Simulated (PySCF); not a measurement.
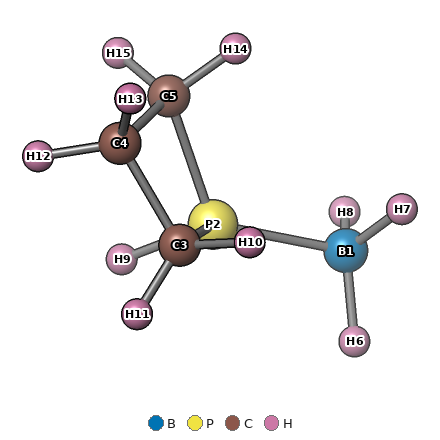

C₃H₁₀BP, SMILES [BH3-][PH+]1CCC1. Vertical core-electron binding energies by ΔSCF (SCAN, pcX-2 on the ionised atom, pcseg-1 elsewhere, spin-free X2C; PySCF 2.14.0, at a GFN2-xTB geometry (no frequency check)), gas phase, against the vacuum level. One atom of each kind was ionised; within a panel, areas follow the number of like atoms and 2j + 1 (2p levels are split by first-order spin-orbit coupling, an approximation), each panel is scaled alone, Gaussians of 0.6 eV full width. Only the regions named are shown. Lines closer than the width merge in the curve.

Predict the P 2p and C 1s photoelectron lines.

| level | atoms | binding energy (eV) |
| --- | --- | --- |
| P 2p1/2 | P2 | 138.2 |
| P 2p3/2 | P2 | 137.3 |
| C 1s | C4 | 291.2 |
| C 1s | C3, C5 | 290.9 |

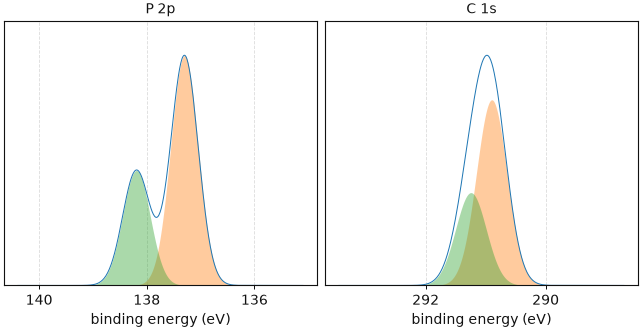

Note: one conformer of a flexible molecule; the tight-binding geometry is rougher than a DFT one and adds to the error.

Time and hardware: the PySCF run behind this (15 atoms in its input) took 45 s on one thread of Arm Neoverse V2, with a peak memory of 0.6 GiB. The host was shared with other jobs, which can slow a run.
